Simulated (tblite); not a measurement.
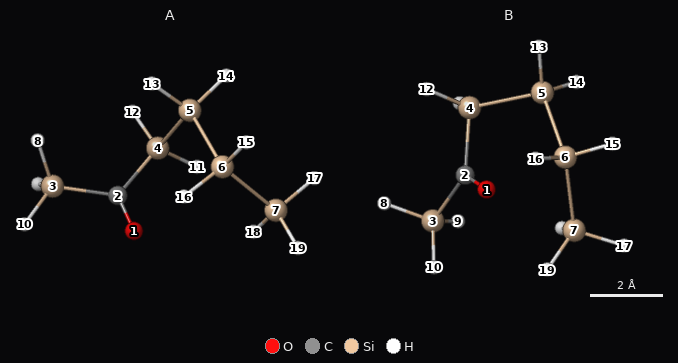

Two geometries of CH₁₂OSi₅, drawn at one scale. One is the start of a relaxation, the other its converged end. Style: ball-and-stick. Shown at a tilt.

All numbers below come from tblite 0.8.0, GFN2-xTB geometry optimisation, gas phase. 

Which of the two is the end point?

Answer. Structure B is the relaxed one. The atom that moves furthest after the best rigid fit is H11 (2.80 Å). Largest moves by element: H 2.80 Å, Si 1.59 Å, O 1.54 Å, C 0.77 Å. Among the contacts that change: O1–Si7 4.136 → 2.720 Å, O1–Si6 3.730 → 2.578 Å, C2–Si4 1.842 → 1.934 Å, C2–Si3 1.863 → 1.922 Å. Bond angles that change, for instance: Si5–Si4–H11 109.1° → 124.6°, C2–Si4–H12 112.8° → 102.4°, Si5–Si6–Si7 108.1° → 118.0°. Among other motions, groups turn about C2–Si4 by about 105°, Si4–Si5 by about 70°, Si6–Si7 by about 55°. Over 275 geometry steps the energy falls by 49.9 kJ/mol. The run took 3.3 s on 1 thread of Arm Neoverse V1 (shared host).
